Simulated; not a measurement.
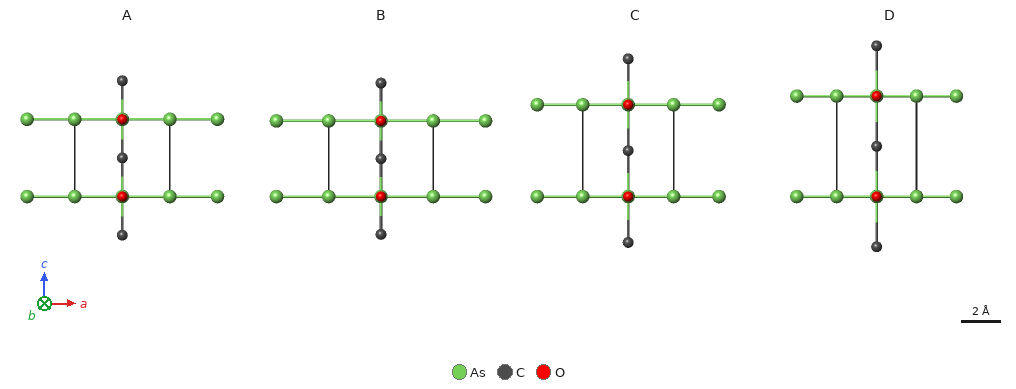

4 geometries from one relaxation of crystalline As₂CO₃ (a generated structure, set up in Pmmm) (coarse preliminary run), in shuffled order. The picture is a ball-and-stick view of the cell of the calculation, seen along the b axis.

These are results of DFT PBE, scalar-relativistic, plane waves, PAW, not measurements. Set-up: plane-wave cutoff 420 eV; k-point mesh 4 × 4 × 4; occupations gaussian; smearing width 0.1 eV; no spin polarisation; cell and atoms relaxed; force threshold 0.04 eV/Å; at most 70 steps.

Put them in the order of the run, from the start to the converged end.

Answer. D, C, A, B. They are steps 0, 3, 6, 16, at +2510 meV per atom, +287 meV per atom, +89.7 meV per atom relative to the last. Over 13 accepted moves (16 points after the start) the energy falls by 2510 meV per atom. Largest force component: 40 eV/Å at the start, 0.0048 eV/Å at the end. Pressure: 73.66 GPa at the start and 0.06 GPa at the end. The SCF was repeated 3 times at an unchanged geometry on a basis and grid sized afresh for the cell, which shifted the energy by 56.3 meV per atom at most. The largest moves relative to the cell, 0.25 Å, are those of O atoms. As and C stay in place. Cell: a 4.131 → 5.411 Å (+31.0 %), b 4.843 → 5.292 Å (+9.3 %), c 5.201 → 3.914 Å (−24.7 %). Volume +7.7 %. Among the contacts that change: As–O 2.446 → 3.187 Å, As–C 2.601 → 1.957 Å, As–As 2.066 → 2.706 Å, As–O 1.310 → 1.683 Å. The space group stays Pmmm (No. 47). Cost: 3.6 min on 1 thread of Arm Neoverse N1, with other jobs on the host, peak memory 0.41 GiB.

Limits of the set-up: the k-point mesh may be coarse for a cell with partly filled bands; without a dispersion correction the spacing of layers or molecules that only dispersion holds together is unreliable.
